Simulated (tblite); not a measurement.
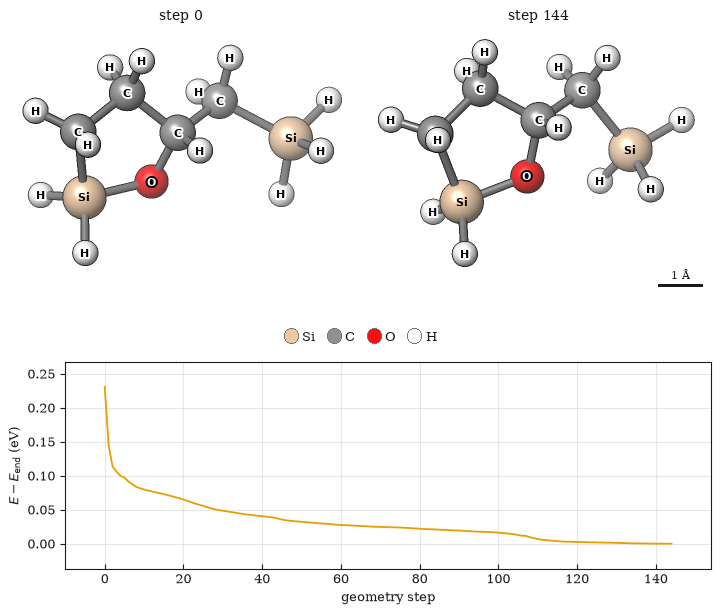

First and last geometry of a relaxation of C₄H₁₂OSi₂, with the history of the run. A ball-and-stick model, seen at a tilt.

Theory: tblite 0.8.0, GFN2-xTB geometry optimisation, gas phase. 

Question: What do the curves and the structures tell?

Answer: It converged. The energy falls by 0.231 eV in 144 geometry steps. The largest move after the best rigid fit is that of an H atom, 1.17 Å. By element the largest moves are H 1.17 Å, O 0.59 Å, Si 0.52 Å, C 0.37 Å. Some distances before and after: O–Si 3.375 → 2.678 Å, O–Si 1.691 → 1.632 Å, C–O 1.459 → 1.423 Å, C–Si 1.875 → 1.906 Å. Among the angles between lasting bonds that change: Si–C–C 115.9° → 107.1°, Si–C–H 106.8° → 112.6°, C–O–Si 110.8° → 115.3°. Among other motions, torsion angles change about C–C by about 40°. Cost: 1.9 s on 1 thread of Arm Neoverse N1, on a shared host.
